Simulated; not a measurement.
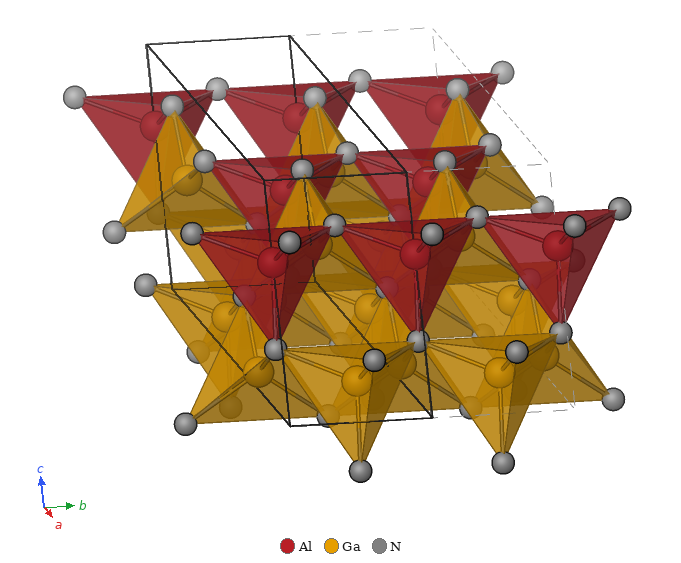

Shown here is a polyhedral view of the crystal, taken slightly off an axis. Shown are 1×2×1 repeats of the conventional unit cell, one of them outlined in solid lines. A few atoms beyond the faces are included.

AlGa3N4, space group Cm (No. 8), a = 11.77 Å, b = 3.20 Å, c = 5.53 Å, α = 90.00°, β = 118.03°, γ = 90.00°.

Run with an electronic-structure code, DFT, PBE, plane waves, PAW and these settings: E_cut = 420 eV, k-points about 0.28 Å⁻¹ apart, Fermi-Dirac smearing of 0.02 eV, no spin polarisation.

> Classify it as metallic or gapped, with the value.

A semiconductor at this level, with a gap of 2.22 eV, direct.

Origin of the cell: a structure type filled with these elements by a generator (whether the compound takes this form wasn't checked). The geometry was optimised with DFT, PBE, plane waves, PAW.

Run time: the PBE relaxation behind this (8 atoms in its input) needed 74 s of wall time on 4 threads of Arm Neoverse V2, with a peak memory of 0.66 GiB. The host was shared with other jobs. The program was a development build.
